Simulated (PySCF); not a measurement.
# What a change does: NMR shielding calculation on C$_{3}$H$_{7}$ClSi

System: C$_{3}$H$_{7}$ClSi.
Method of the first run: GIAO PBE0/6-31G NMR shielding, non-relativistic, gas phase (PySCF 2.14.0).

The geometry comes from this level: PBE0-D3(BJ)/def2-SVP. Text and figures count atoms from 1; the logs count them from 0 in places.

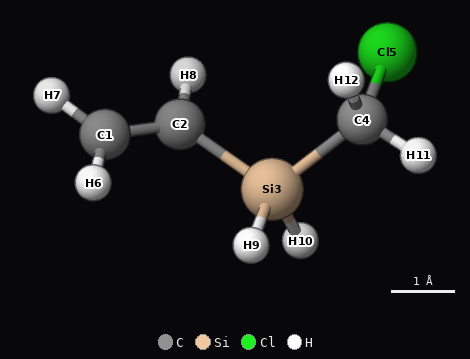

Fig. 1: The structure (ball-and-stick view, seen at a tilt; atoms are numbered from 1 in the order of the input).

### Input, the first run
```
{"job": {"kind": "nmr", "xc": "PBE0", "basis": "6-31G", "pop": true}, "charge": 0, "multiplicity": 1}
C      0.786682     0.310097     2.207819
C      2.029335     0.673283     2.545598
Si     3.373637     1.029769     1.303067
C      4.902808    -0.021699     1.694032
Cl     5.486267     0.384194     3.342339
H      0.481782     0.202860     1.160644
H      0.015281     0.103095     2.958423
H      2.280549     0.761432     3.610684
H      2.884395     0.690024    -0.071298
H      3.795305     2.462665     1.338604
H      5.726818     0.164162     0.989701
H      4.671611    -1.096760     1.677056
```

The first line tells a small driver script what to run in PySCF; the rest is the geometry in Å.

Command:
```bash
OMP_NUM_THREADS=1 python <driver script> task.json out
```

Hardware: 1 CPU thread, shared host.

### Output (the first run)
```
coarse grid: 10848 points
cycle   1  E = -867.6865990341  dE =  2.797e-01  |g| = 2.917e-01  |ddm| = 3.077e+00
cycle   2  E = -867.6877484847  dE = -1.149e-03  |g| = 2.940e-01  |ddm| = 7.979e-01
cycle   3  E = -867.7136500139  dE = -2.590e-02  |g| = 4.056e-02  |ddm| = 3.917e-01
cycle   4  E = -867.7139772197  dE = -3.272e-04  |g| = 2.157e-02  |ddm| = 5.261e-02
cycle   5  E = -867.7140973620  dE = -1.201e-04  |g| = 5.708e-03  |ddm| = 2.272e-02
cycle   6  E = -867.7141060346  dE = -8.673e-06  |g| = 1.297e-03  |ddm| = 6.290e-03
final grid: 94904 points
cycle   7  E = -867.6610362239  dE = -8.571e-06  |g| = 5.068e-03  |ddm| = 1.393e-02
cycle   8  E = -867.6610354515  dE =  7.724e-07  |g| = 5.385e-03  |ddm| = 1.087e-02
cycle   9  E = -867.6610436828  dE = -8.231e-06  |g| = 6.081e-04  |ddm| = 5.539e-03
cycle  10  E = -867.6610437846  dE = -1.018e-07  |g| = 1.190e-04  |ddm| = 6.890e-04
cycle  11  E = -867.6610437882  dE = -3.593e-09  |g| = 4.383e-05  |ddm| = 1.705e-04
cycle  12  E = -867.6610437887  dE = -5.148e-10  |g| = 1.216e-05  |ddm| = 5.810e-05
converged SCF energy = -867.6610437887

GIAO shielding tensors (ppm)
atom      isotropic    diamagn.    paramagn.     s11        s22        s33       span
  0 C       63.816     257.714    -193.898    -51.117     68.965    173.599    224.716
  1 C       73.056     256.330    -183.274    -35.889     61.297    193.759    229.648
  2 Si     459.104     881.569    -422.465    419.757    466.248    491.306     71.549
  3 C      170.166     254.420     -84.255    146.871    158.205    205.422     58.551
  4 Cl     941.283    1140.731    -199.447    837.682    888.863   1097.305    259.623
  5 H       26.013      34.178      -8.165     22.498     25.222     30.319      7.821
  6 H       25.934      29.894      -3.960     22.643     25.586     29.573      6.930
  7 H       25.854      26.940      -1.086     24.008     24.241     29.314      5.306
  8 H       28.372      30.435      -2.063     24.824     26.499     33.795      8.971
  9 H       28.274      29.504      -1.231     24.795     26.656     33.370      8.576
 10 H       29.878      29.624       0.254     23.765     28.622     37.246     13.481
 11 H       29.970      29.372       0.598     24.401     28.652     36.857     12.456
```

The second run used a changed input.

### The two runs side by side

```tsv
quantity	the first run	the second run
outcome	converged	converged
total energy (hartree)	−867.661044	−858.040492
HOMO (eV)	−7.76	−5.88
LUMO (eV)	−0.20	3.16
dipole moment (D)	2.07	2.22
shielding of C1 (ppm)	63.8	118.8
shielding of C2 (ppm)	73.1	124.1
shielding of Si3 (ppm)	459.1	564.6
shielding of C4 (ppm)	170.2	202.9
shielding of Cl5 (ppm)	941.3	1031.5
shielding of H9 (ppm)	28.4	30.1
shielding of H10 (ppm)	28.3	30.1
SCF iterations	12	11
basis functions	67	40
wall time (shared host)	5.8 s	3 s
```

Which change of the input explains these differences?

The change (lines with − go, lines with + come):
```diff
-"basis": "6-31G"
+"basis": "STO-3G"
```

The total energy of the second run is 6037.0 kcal/mol higher, which measures the change of settings and not a stability. The HOMO goes from −7.76 to −5.88 eV. The LUMO goes from −0.20 to 3.16 eV. The dipole moment goes from 2.07 to 2.22 D. Of all shieldings, the largest change is that of Si3, by +105.5 ppm. The SCF takes 11 iterations against 12. The basis functions go from 67 to 40.

### Output (the second run)
```
coarse grid: 10848 points
cycle   1  E = -858.0530922896  dE = -2.185e-01  |g| = 2.551e-01  |ddm| = 4.161e+00
cycle   2  E = -858.0610038267  dE = -7.912e-03  |g| = 2.555e-01  |ddm| = 8.321e-01
cycle   3  E = -858.0805987478  dE = -1.959e-02  |g| = 7.874e-02  |ddm| = 3.997e-01
cycle   4  E = -858.0824177052  dE = -1.819e-03  |g| = 1.943e-02  |ddm| = 1.115e-01
cycle   5  E = -858.0825307408  dE = -1.130e-04  |g| = 4.474e-03  |ddm| = 2.784e-02
cycle   6  E = -858.0825369815  dE = -6.241e-06  |g| = 7.231e-04  |ddm| = 7.233e-03
final grid: 94904 points
cycle   7  E = -858.0404893008  dE = -4.516e-06  |g| = 2.807e-03  |ddm| = 1.069e-02
cycle   8  E = -858.0404897727  dE = -4.718e-07  |g| = 2.581e-03  |ddm| = 7.551e-03
cycle   9  E = -858.0404919209  dE = -2.148e-06  |g| = 3.001e-04  |ddm| = 3.803e-03
cycle  10  E = -858.0404919518  dE = -3.093e-08  |g| = 3.219e-05  |ddm| = 4.619e-04
cycle  11  E = -858.0404919519  dE = -7.753e-11  |g| = 2.946e-05  |ddm| = 7.066e-05
converged SCF energy = -858.0404919519

GIAO shielding tensors (ppm)
atom      isotropic    diamagn.    paramagn.     s11        s22        s33       span
  0 C      118.830     257.243    -138.413     19.436    129.056    207.998    188.562
  1 C      124.054     253.041    -128.987     27.674    114.710    229.779    202.106
  2 Si     564.623     870.588    -305.965    536.196    563.639    594.034     57.838
  3 C      202.858     247.562     -44.704    178.939    187.149    242.484     63.545
  4 Cl    1031.493    1121.401     -89.908    981.715    998.306   1114.458    132.743
  5 H       27.017      37.161     -10.144     23.567     25.633     31.851      8.284
  6 H       26.716      31.823      -5.107     23.397     25.627     31.123      7.726
  7 H       26.677      28.290      -1.613     24.143     25.307     30.579      6.436
  8 H       30.149      35.731      -5.582     25.963     27.924     36.559     10.596
  9 H       30.101      30.144      -0.043     26.021     28.094     36.189     10.168
 10 H       30.759      26.228       4.531     24.680     28.506     39.090     14.410
 11 H       30.859      29.901       0.958     25.364     28.663     38.551     13.187
```

Hardware for the timed runs behind this: one thread of Arm Neoverse V2. The machines were shared with other jobs.
